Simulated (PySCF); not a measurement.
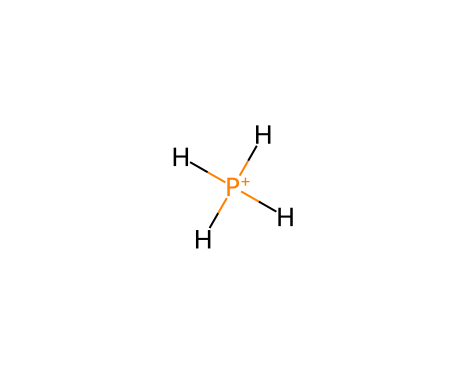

(Drawn from a calculation with PySCF.)

2D structure. Charge +1, singlet.

Question: Give its SMILES.

Answer: [PH4+]

Question: What is the molecular formula?

Answer: PH4, charge +1.

Question: An optimisation with PBE0-D3(BJ)/def2-SVP gave a structure of which point group?

Answer: Td.

Time and hardware: the PBE0-D3(BJ)/def2-SVP geometry optimisation behind this (5 atoms in its input) needed 1.6 s on one thread (processor not recorded).
